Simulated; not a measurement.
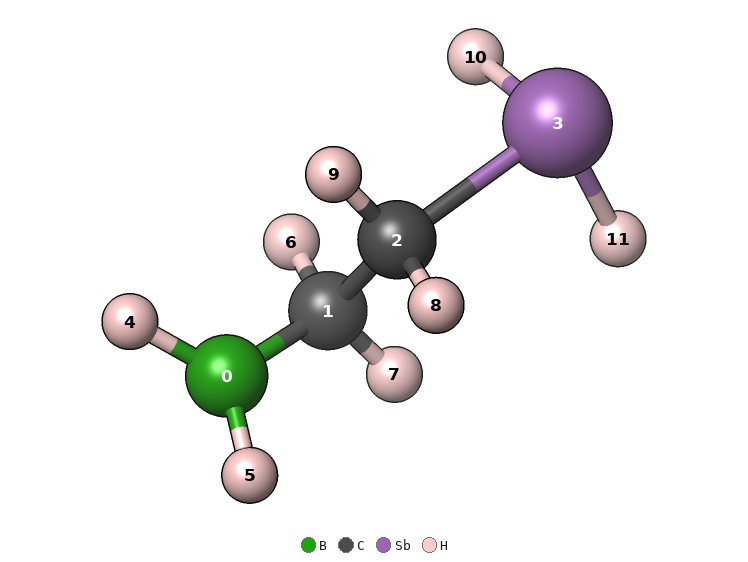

Starting geometry of the run. Atoms are numbered from 0, in the order of the input.

Input file:

```yaml
crystal:
  periodic: [false, false, false]
  atoms:
    - {symbol: B, position_ang: [-0.667448, 1.782350, 0.018651]}
    - {symbol: C, position_ang: [-0.710305, 0.256266, -0.247084]}
    - {symbol: C, position_ang: [0.705075, -0.048855, 0.288716]}
    - {symbol: Sb, position_ang: [1.300654, -2.140621, 0.182856]}
    - {symbol: H, position_ang: [-0.196196, 2.525776, -0.795060]}
    - {symbol: H, position_ang: [-0.972623, 2.219203, 1.092384]}
    - {symbol: H, position_ang: [-0.776995, -0.039395, -1.295056]}
    - {symbol: H, position_ang: [-1.448223, -0.303825, 0.329027]}
    - {symbol: H, position_ang: [0.812374, 0.223371, 1.343199]}
    - {symbol: H, position_ang: [1.479236, 0.493385, -0.263064]}
    - {symbol: H, position_ang: [0.743016, -2.321753, -1.424176]}
    - {symbol: H, position_ang: [-0.191568, -2.701101, 0.803708]}
basis:
  gaussian: {orbitals: def2-SVP}
hamiltonian: {xc: {name: revPBE}, dispersion: d4}
md: {timestep: 1 fs, n_steps: 50, ensemble: nvt_nose_hoover, temperature: 1500, initial_velocities: maxwell_boltzmann, seed: 370}
```

It was started with:

```sh
dft run in.yaml --threads 4 --pin off --events-out ev --progress --plain --max-ram 10444MiB
```

What the program printed (its end):

```
mean field -9414.06011056 eV, -345.9603279841 hartree, gradient 2.4e-5 eV, S^2 0.000000; 1 other end points of the search recorded, 0 dependent functions left out
the calculation of the forces begins
reference -9414.06016082 eV, -345.9603298309 hartree; 24, 24 occupied and 84, 84 virtual orbitals, 1250 factors
md step    50: t =    50.00 fs  T =   712.3 K  F+E_penalty+E_count = -9414.78594493 eV  E_kin = 0.920751 eV  conserved = -9413.98550953 eV  (29 SCF iters, 7 dispersion substeps)
Total energy: -9414.78599518 eV, -345.9870037516 hartree
Atom 0 at    -0.742055     1.993150    -0.277665 Å, force     0.226966     2.236074    -0.265603 eV/Å
Atom 1 at    -0.773698     0.418648    -0.037774 Å, force    -2.361975     1.266029    -1.909320 eV/Å
Atom 2 at     0.531200     0.010643     0.618146 Å, force     1.638100    -0.123341     1.050517 eV/Å
Atom 3 at     1.342736    -2.192575     0.151605 Å, force    -0.837065     1.370294    -1.233905 eV/Å
Atom 4 at     0.171769     2.596740    -1.011696 Å, force    -0.736219    -1.132053     0.812273 eV/Å
Atom 5 at    -1.543460     2.958597     0.136230 Å, force     0.548269    -1.543789    -0.287301 eV/Å
Atom 6 at    -0.932065     0.197854    -1.226691 Å, force     0.631102    -0.213957     2.015690 eV/Å
Atom 7 at    -1.819300     0.149853     0.413185 Å, force     1.834671    -0.165888    -0.198084 eV/Å
Atom 8 at     0.433305     0.004597     1.802811 Å, force     0.287759     0.307617    -2.053438 eV/Å
Atom 9 at     1.422456     0.749752     0.257349 Å, force    -1.659121    -1.578313     0.926233 eV/Å
Atom 10 at     0.046554    -2.179764    -1.149936 Å, force     0.913982    -0.198533     0.554734 eV/Å
Atom 11 at     0.213848    -3.010724     1.102981 Å, force    -0.486470    -0.224141     0.588204 eV/Å
Dipole moment:     0.052290    -0.127086     0.100804 e Å
```

Self-consistency was reached.

The calculation behind this (12 atoms in its input) needed 58 s (wall time) on 4 threads of Arm Neoverse V1. The host was shared, so the time is rough. The program was a development build.
